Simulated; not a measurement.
# CsPbCl3 (model cell, started as cubic perovskite with Pb in the octahedra): a soft mode frozen in, part 2 of 2

Which phase does CsPbCl3 (model cell, started as cubic perovskite with Pb in the octahedra) fall into along its unstable mode, and how much energy does it gain?

DFT LDA, scalar-relativistic, plane waves, PAW; PAW set soft_1.

So far, highest frequency on the path or at a solved wavevector (cm⁻¹): step 2 (the dispersion) 280. Also lowest frequency on the path (cm⁻¹): step 2 -55.8.

### 5. Energy along the mode, all amplitudes (two of the runs are shown above)

An imaginary frequency means negative curvature, so the energy should fall and then rise again as anharmonic terms take over.

Numbers from this step:

```yaml
depth_at_the_lowest_point_sampled: 15.29 meV/atom
largest_atomic_shift_at_that_point: 0.6 Å
```

The energy from the parent by largest atomic shift:

| largest atomic shift (Å) | energy from the parent (meV/atom) |
| --- | --- |
| 0.000 | 0 |
| 0.040 | -0.129 |
| 0.080 | -0.515 |
| 0.140 | -1.55 |
| 0.220 | -3.67 |
| 0.320 | -7.18 |
| 0.450 | -12.0 |
| 0.600 | -15.3 |

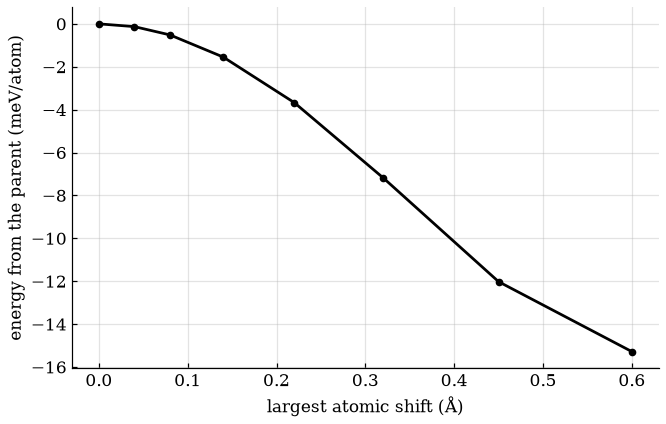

Energy from the parent, plotted against largest atomic shift.

Displacement at unit largest shift by atom:

| atom | x (Å) | y (Å) | z (Å) | size |
| --- | --- | --- | --- | --- |
| Cs1 | 0.000 | 0.000 | 0.000 | 0.000 |
| Cs2 | 0.000 | 0.000 | 0.000 | 0.000 |
| Pb3 | 0.000 | 0.000 | 0.000 | 0.000 |
| Pb4 | 0.000 | 0.000 | 0.000 | 0.000 |
| Cl5 | 0.707 | -0.707 | 0.000 | 1.000 |
| Cl6 | -0.707 | 0.707 | 0.000 | 1.000 |
| Cl7 | 0.000 | 0.000 | 0.707 | 0.707 |
| Cl8 | 0.000 | 0.000 | -0.707 | 0.707 |
| Cl9 | 0.000 | 0.000 | -0.707 | 0.707 |
| Cl10 | 0.000 | 0.000 | 0.707 | 0.707 |

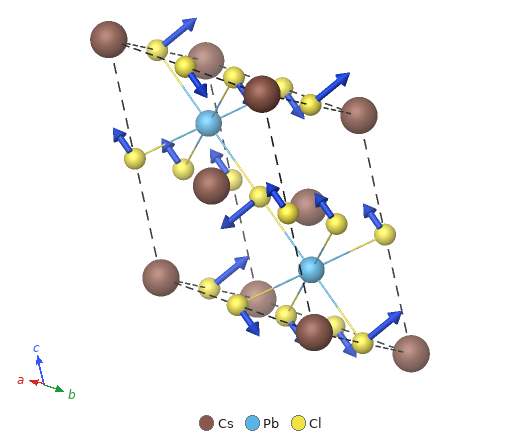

Displacement at unit largest shift as arrows, the longest 1.000 Å. Some periodic images of atoms are drawn too.

The lowest of the steps tried is the last one, at 0.6 Å, 15.3 meV/atom below the parent; the bottom of the well need not coincide with a step.

### 6. Relaxing from the distorted cell

Starting from the lowest point found, all atoms and the cell are let go, so that strain and other modes of the same symmetry can join in.

Input file input.yaml:

```yaml
crystal:
  lattice:
    - [5.5203976441, 5.5203976441, 0.0]
    - [5.5203976441, 0.0, 5.5203976441]
    - [5.5203976441, 0.0, -5.5203976441]
  atoms:
    - { symbol: Cs, position: [0.0, 0.0, 0.0] }
    - { symbol: Cs, position: [0.0, 0.5, 0.5] }
    - { symbol: Pb, position: [0.5, 0.25, 0.75] }
    - { symbol: Pb, position: [0.5, 0.75, 0.25] }
    - { symbol: Cl, position: [0.4231461036, 0.0768538964, 0.0768538964] }
    - { symbol: Cl, position: [0.5768538964, 0.4231461036, 0.4231461036] }
    - { symbol: Cl, position: [0.0, 0.5384269482, -0.0384269482] }
    - { symbol: Cl, position: [0.0, -0.0384269482, 0.5384269482] }
    - { symbol: Cl, position: [0.5, -0.0384269482, 0.5384269482] }
    - { symbol: Cl, position: [0.5, 0.5384269482, -0.0384269482] }
kpoints:
  mp_grid: { grid: [8, 8, 8] }
hamiltonian:
  xc: lda
  pseudopotentials: { kind: paw, paw: { folder: soft_1 }, xc_functional: pbe }
scf:
  occupations: { method: fixed }
output:
  forces: true
  stress: true
  eigenvalues: true
relax:
  adjacent_minimum: "off"
  f_tol: 0.002
  max_steps: 120
  cell: { stress_tol: 0.03 }
```

Command:

```bash
> dft run input.yaml --threads 4 --pin off --max-ram 16384MiB --backend cpu --events-out ev --progress --plain --runs-dir out
```

Numbers of over 12 decimals in the logs are rounded to 6 here.

Log:

```text
[...]
Crystal: 10 atoms, lattice volume = 336.466 Å³
Basis set: ecut = 420 eV, 6615 PW (Γ)
Bands: 54, of which v1, the nominal top of the filled ones, is band 44 counted from 1 (43 counted from 0)
Symmetry: 8 space group operations
[...]
k-points: 95 of 512
[...]
SCF iter   1: F=—  HF=-40500.112345 eV  |F-HF|=—  |Δ(HF+E_count)|=         —  Δρ=2.53e-2  dr2=5.24e0  ethr=3.10e-3  ⟨swp⟩=6.2  Hψ=19907  notcnv=0  defer=657
[...]
SCF iter   8: F=-40497.506142 eV  HF=-40497.506142 eV  |F-HF|=4.87e-10  |Δ(HF+E_count)|=   5.83e-9  Δρ=1.37e-6  dr2=1.02e-8  ethr=1.14e-10  ⟨swp⟩=19.1  Hψ=34908  notcnv=0
SCF 1 converged in 8 iterations: F = -40497.506142 eV  dr2 = 1.02e-8
[...]
relax step   1: F+E_penalty+E_count = -40497.50614193 eV  Δ(F+E_penalty+E_count) = +0.000e0 eV  max|allowed force component| = 1.119e-1 eV/Å  Δτ_max = 0.0000 Å  P = -0.539 GPa  Ω = 336.466 Å³  (8 SCF iters, dr2 threshold 1.00e-7 eV, accepted)
Crystal: 10 atoms, lattice volume = 331.300 Å³
Basis set: ecut = 420 eV, 6435 PW (Γ)
[...]
iter 1 solved again at ethr=6.70e-6 eV; its pass at ethr=3.10e-3 eV (dr2=5.89e-3 eV) is discarded
[...]
SCF iter   5: F=-40497.540445 eV  HF=-40497.540445 eV  |F-HF|=2.81e-8  |Δ(HF+E_count)|=   7.19e-7  Δρ=8.02e-6  dr2=2.66e-7  ethr=1.14e-9  ⟨swp⟩=17.3  Hψ=34921  notcnv=0
SCF 2 converged in 5 iterations: F = -40497.540445 eV  dr2 = 2.66e-7
relax step   2: F+E_penalty+E_count = -40497.54044464 eV  Δ(F+E_penalty+E_count) = -3.430e-2 eV  max|allowed force component| = 7.165e-2 eV/Å  Δτ_max = 0.0252 Å  P = -0.163 GPa  Ω = 331.300 Å³  energy of the carried Pulay correction = +3.125e-4 eV  (5 SCF iters, dr2 threshold 1.00e-6 eV, accepted)
Crystal: 10 atoms, lattice volume = 326.293 Å³
Basis set: ecut = 420 eV, 6375 PW (Γ)
[...]
SCF iter   6: F=-40497.568220 eV  HF=-40497.568220 eV  |F-HF|=1.95e-8  |Δ(HF+E_count)|=   2.29e-7  Δρ=4.45e-6  dr2=7.09e-8  ethr=3.65e-10  ⟨swp⟩=17.0  Hψ=34876  notcnv=0
SCF 3 converged in 6 iterations: F = -40497.568220 eV  dr2 = 7.09e-8
[...]
relax step   3: F+E_penalty+E_count = -40497.56821961 eV  Δ(F+E_penalty+E_count) = -2.777e-2 eV  max|allowed force component| = 3.075e-2 eV/Å  Δτ_max = 0.0757 Å  P = +0.134 GPa  Ω = 326.293 Å³  energy of the carried Pulay correction = +6.209e-4 eV  (6 SCF iters, dr2 threshold 3.21e-7 eV, accepted)
[...]
relax step   4: F+E_penalty+E_count = -40497.57170931 eV  Δ(F+E_penalty+E_count) = -3.490e-3 eV  max|allowed force component| = 7.194e-3 eV/Å  Δτ_max = 0.0398 Å  P = +0.065 GPa  Ω = 326.085 Å³  energy of the carried Pulay correction = +6.338e-4 eV  (5 SCF iters, dr2 threshold 1.92e-7 eV, accepted)
[...]
relax step   5: F+E_penalty+E_count = -40497.57204328 eV  Δ(F+E_penalty+E_count) = -3.340e-4 eV  max|allowed force component| = 3.483e-3 eV/Å  Δτ_max = 0.0071 Å  P = -0.000 GPa  Ω = 326.713 Å³  energy of the carried Pulay correction = +5.948e-4 eV  (5 SCF iters, dr2 threshold 2.96e-8 eV, accepted)
[...]
relax step   6: F+E_penalty+E_count = -40497.57206911 eV  Δ(F+E_penalty+E_count) = -2.583e-5 eV  max|allowed force component| = 6.748e-4 eV/Å  Δτ_max = 0.0044 Å  P = -0.001 GPa  Ω = 326.691 Å³  energy of the carried Pulay correction = +5.962e-4 eV  (6 SCF iters, dr2 threshold 7.58e-10 eV, accepted)
[...]
SCF iter   5: F=-40497.571521 eV  HF=-40497.571521 eV  |F-HF|=2.91e-11  |Δ(HF+E_count)|=  2.18e-11  Δρ=4.45e-8  dr2=3.47e-12  ethr=1.00e-12  ⟨swp⟩=18.6  Hψ=34132  notcnv=0
SCF 7 converged in 5 iterations: F = -40497.571521 eV  dr2 = 3.47e-12
relax step   7: F+E_penalty+E_count = -40497.57152091 eV  Δ(F+E_penalty+E_count) = +5.482e-4 eV  max|allowed force component| = 6.735e-4 eV/Å  Δτ_max = 0.0000 Å  P = -0.002 GPa  Ω = 326.691 Å³  stress off target by 2.17e-3 GPa  SCF on the basis re-selected at this cell (its energy is not comparable with the rows above)  (5 SCF iters)
basis re-selected at this cell: Δ(F+E_penalty+E_count) = +5.482e-4 eV, ΔP = -0.001 GPa vs the last step (what re-selecting the basis moved, of the pressure what is left beyond the Pulay correction that the steps carried, after the strain that the cell walked since its last selection, with what the two solves' SCF thresholds leave and, on support functions, any second-order correction that the steps lacked; it is no m [...]
SCF converged after 5 iterations
Free energy (F): -40497.571521 eV
[...]
Internal energy: -40497.571521 eV  (E = F + TS)
E sigma→0 (E₀):  -40497.571521 eV
Fermi energy:    4.241473 eV
[...]
--- Forces (eV/Å), atoms counted from 1 ---
  atom   1  Cs    -0.00041284     0.00041284    -0.00000000
  atom   2  Cs     0.00041284    -0.00041284     0.00000000
  atom   3  Pb    -0.00000000     0.00000000    -0.00000000
  atom   4  Pb    -0.00000000     0.00000000     0.00000000
  atom   5  Cl     0.00067347    -0.00067347    -0.00000000
  atom   6  Cl    -0.00067347     0.00067347     0.00000000
  atom   7  Cl     0.00000000     0.00000000    -0.00029765
  atom   8  Cl    -0.00000000    -0.00000000     0.00029765
  atom   9  Cl     0.00000000     0.00000000     0.00029765
  atom  10  Cl    -0.00000000    -0.00000000    -0.00029765
  max |Σ_I F_I| component: 2.17e-19 eV/Å
--- Stress (GPa, compression-positive) ---
       -0.001696       0.000476      -0.000000
        0.000476      -0.001696       0.000000
       -0.000000       0.000000      -0.001194
  P = ⅓ Tr σ = -0.0015 GPa (-0.015 kbar)
--- Band table (eV; the first three rows and the last of 95) ---
  k-point 0: bands = [... 40 lower, 2.0287, 2.1304, 2.1775, 4.2415, 6.2198, 6.3541, 6.3861, 7.8481, ... 6 higher]
  k-point 1: bands = [... 40 lower, 2.0277, 2.1238, 2.2157, 4.0019, 6.3525, 6.5095, 6.5977, 7.9704, ... 6 higher]
  k-point 2: bands = [... 40 lower, 2.0270, 2.1107, 2.2605, 3.4801, 6.7207, 6.8781, 7.1193, 8.2781, ... 6 higher]
  k-point 94: bands = [... 40 lower, 1.9800, 1.9800, 2.9626, 2.9626, 6.9429, 6.9429, 8.2335, 8.2335, ... 6 higher]
--- Relaxed structure (6 steps of the walk, 6 accepted, 1 SCFs on fresh bases) ---
  F+E_penalty+E_count = -40497.57152091 eV   max|allowed force component| = 6.735e-4 eV/Å   (the final SCF, on the basis selected at the relaxed cell)
  cell:  # Å, volume = 326.6911 Å³
    - [5.371069, 5.371069, 0.0]
    - [5.491042, -0.119973, 5.420074]
    - [5.491042, -0.119973, -5.420074]
  atoms:
    - { symbol: Cs, position: [0.010183, -0.010183, -0.010183] }
    - { symbol: Cs, position: [-0.010183, 0.510183, 0.510183] }
    - { symbol: Pb, position: [0.5, 0.250000, 0.750000] }
    - { symbol: Pb, position: [0.5, 0.750000, 0.250000] }
    - { symbol: Cl, position: [0.411737, 0.088263, 0.088263] }
    - { symbol: Cl, position: [0.588263, 0.411737, 0.411737] }
    - { symbol: Cl, position: [-1.734723475976807e-18, 0.550007, -0.050007] }
    - { symbol: Cl, position: [-1.734723475976807e-18, -0.050007, 0.550007] }
    - { symbol: Cl, position: [0.5, -0.050007, 0.550007] }
    - { symbol: Cl, position: [0.500000, 0.550007, -0.050007] }
```

Wall time 2.9 min (4 threads of Intel Xeon Platinum 8259CL at 2.50GHz (Skylake/Cascade Lake), shared host); peak memory 1.6 GiB.

Relaxation path:

| step | energy less that of the first step (eV) | largest force component (eV/Å) | pressure (GPa) | volume (Å³) |
| --- | --- | --- | --- | --- |
| 1 | 0.0000 | 0.1119 | -0.54 | 336.47 |
| 2 | -0.0343 | 0.0717 | -0.16 | 331.30 |
| 3 | -0.0621 | 0.0308 | 0.13 | 326.29 |
| 4 | -0.0656 | 0.0072 | 0.07 | 326.09 |
| 5 | -0.0659 | 0.0035 | 0.00 | 326.71 |
| 6 | -0.0659 | 0.0007 | 0.00 | 326.69 |
| 7* | -0.0654 | 0.0007 | 0.00 | 326.69 |

Relaxation steps marked * repeat the geometry before them on a plane-wave basis chosen anew for their cell, so energy and pressure can jump there.

The run keeps the 8 symmetry operations that it works with, so distortions that break them were not tested.

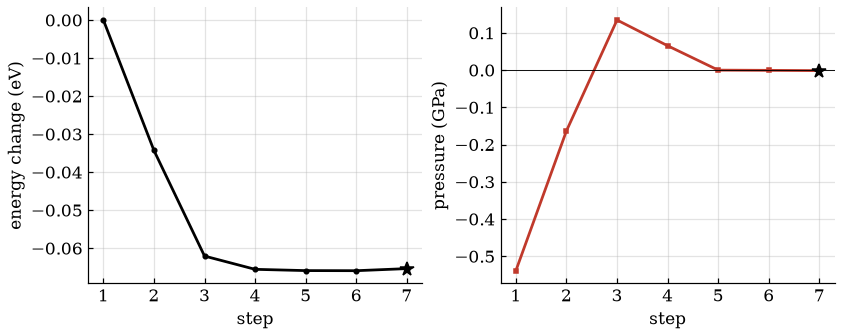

Energy and pressure along the relaxation. Stars mark steps on a basis chosen anew.

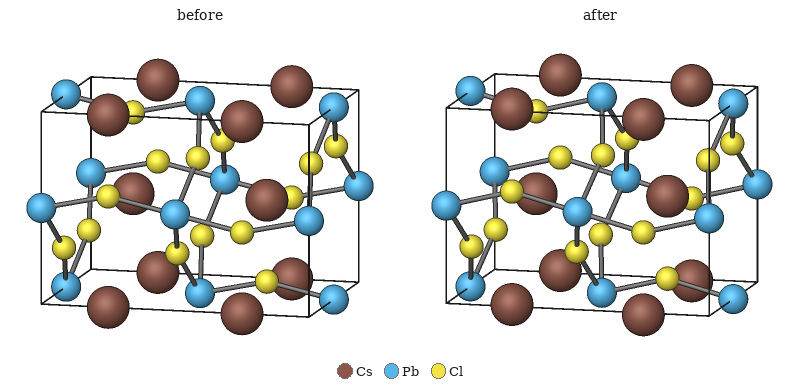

The structure before and after the relaxation, drawn at the same scale.

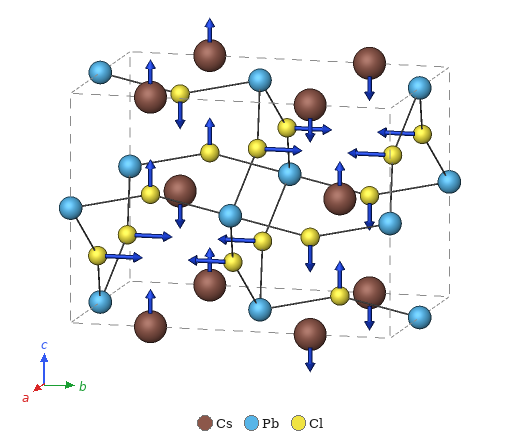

Displacements in the relaxation, exaggerated, measured against the changing cell; the longest in the cell stands for 0.13 Å. Some periodic images of atoms are drawn too.

| conventional cell, symmetrised | before | after | change |
| --- | --- | --- | --- |
| a (Å) | 7.807 | 7.596 | -2.7 % |
| b (Å) | 11.041 | 10.840 | -1.8 % |
| c (Å) | 7.807 | 7.935 | +1.6 % |
| volume (Å³/atom) | 33.65 | 32.67 | -2.9 % |

The atoms that moved most (Å, as changes of fractional coordinates times the final cell):

| atom | dx | dy | dz | length |
| --- | --- | --- | --- | --- |
| Cl8 | 0.000 | 0.000 | -0.126 | 0.126 |
| Cl7 | 0.000 | 0.000 | 0.126 | 0.126 |
| Cl10 | 0.000 | 0.000 | 0.126 | 0.126 |
| Cl9 | 0.000 | 0.000 | -0.126 | 0.126 |
| Cl6 | -0.064 | 0.064 | 0.000 | 0.091 |
| Cl5 | 0.064 | -0.064 | 0.000 | 0.091 |
| Cs1 | -0.057 | 0.057 | 0.000 | 0.081 |
| Cs2 | 0.057 | -0.057 | 0.000 | 0.081 |

Numbers from this step:

```yaml
pressure: -0.001529 GPa
gap_on_the_k_mesh: 1.978 eV
volume_per_atom: 32.67 Å³
```

The distorted start has space group Imma; the relaxation ends in Imma.

### 7. The new phase in its own primitive cell

The relaxed structure is symmetrised, reduced to its primitive cell and relaxed tightly, as its phonons need.

input.yaml, the sections that differ from step 6:

```yaml
crystal:
  lattice:
    - [-3.7979193184, 5.4200738006, 3.9675868443]
    - [3.7979193184, -5.4200738006, 3.9675868443]
    - [3.7979193184, 5.4200738006, -3.9675868443]
  atoms:
    - { symbol: Cs, position: [0.7398167321, 0.9898167321, 0.75] }
    - { symbol: Cs, position: [0.2601832679, 0.0101832679, 0.25] }
    - { symbol: Pb, position: [0.0, 0.5, 0.5] }
    - { symbol: Pb, position: [0.5, 0.5, 0.0] }
    - { symbol: Cl, position: [0.8382628499, 0.5882628499, 0.25] }
    - { symbol: Cl, position: [0.1617371501, 0.4117371501, 0.75] }
    - { symbol: Cl, position: [0.3000065769, 0.5, 0.3000065769] }
    - { symbol: Cl, position: [0.6999934231, 0.5, 0.6999934231] }
    - { symbol: Cl, position: [0.6999934231, 0.0, 0.1999934231] }
    - { symbol: Cl, position: [0.3000065769, 0.0, 0.8000065769] }
relax:
  adjacent_minimum: "off"
  f_tol: 0.001
  max_steps: 60
  cell: { stress_tol: 0.01 }
# kpoints, hamiltonian, scf, output: as in step 6
```

Log:

```text
[...]
Crystal: 10 atoms, lattice volume = 326.691 Å³
Basis set: ecut = 420 eV, 6379 PW (Γ)
Bands: 54, of which v1, the nominal top of the filled ones, is band 44 counted from 1 (43 counted from 0)
Symmetry: 8 space group operations
[...]
k-points: 95 of 512
[...]
- { symbol: Pb, position: [0.500000, 0.500000, 0.0] }
    - { symbol: Cl, position: [0.8382628499, 0.5882628499, 0.250000] }
    - { symbol: Cl, position: [0.161737, 0.4117371501, 0.75] }
    - { symbol: Cl, position: [0.300007, 0.5, 0.3000065769] }
    - { symbol: Cl, position: [0.6999934231, 0.5, 0.6999934231] }
    - { symbol: Cl, position: [0.699993, 5.551115123125783e-17, 0.199993] }
    - { symbol: Cl, position: [0.300007, -5.551115123125783e-17, 0.800007] }
[key lines of the parts left out:]
SCF converged after 6 iterations
Free energy (F): -40497.571521 eV
Fermi energy:    4.241473 eV
P = ⅓ Tr σ = -0.0015 GPa (-0.015 kbar)
```

It took 47 s on 4 threads; peak memory 1.6 GiB.

Little changed from the start: no atom moved by 0.005 Å and no cell edge by 0.1 %.

This step gave:

- pressure: -0.001528 GPa
- direct gap on mesh: 1.978 eV

The largest force component left is 0.95 meV/Å and the pressure is -0.002 GPa, within the tolerances set. The cell now holds 32.67 Å³/atom.

### 8. Results

| Property | Result |
| --- | --- |
| unstable mode of the parent | q = (-0.5, -0.5, -0.5), 56i cm⁻¹ |
| depth at the lowest point sampled | 15.3 meV/atom |
| largest atomic shift at that point | 0.6 Å |
| space group reached (within 0.01 Å) | Imma |
| energy gained over the parent (first relaxation, on the mesh of the frozen mode) | 21.8 meV/atom |
| volume per atom, phase reached | 32.7 Å³ |
| gap on the k-mesh, phase reached | 1.98 eV |

What this shows: Along this mode the structure falls into Imma, 21.8 meV/atom below the parent. At the parent's cell the well is 15.29 meV/atom deep on the steps tried, with its lowest point at a shift of 0.6 Å. That is the last step tried, so the steps alone don't bracket the bottom of the well. Relaxing atoms and cell changes the gain by +6.54 meV/atom against the lowest step (energies at zero smearing). The modes of the phase reached were not computed on this path. Of the 4 patterns followed to their end from this parent, this one ends 1.80 meV/atom above the lowest, I4/mcm. Each path keeps the symmetry of its pattern, so a lower phase may lie along a pattern not tried. Spin-orbit coupling is left out, which can matter for the heavy elements here. The PAW files were made for PBE and serve the other functionals too. The starting cell was built on a prototype and not taken from a measurement, so the phase need not exist.

[Logs are printed without paths, hosts, clocks, repeated set-up lines and the standing remarks that a program may print on its own settings, such as how far it seeks lower states.]

[Hosts, paths, dates, database ids (printed as entryN), source tags and the programs' standing remarks are cut or masked in the printed files.]
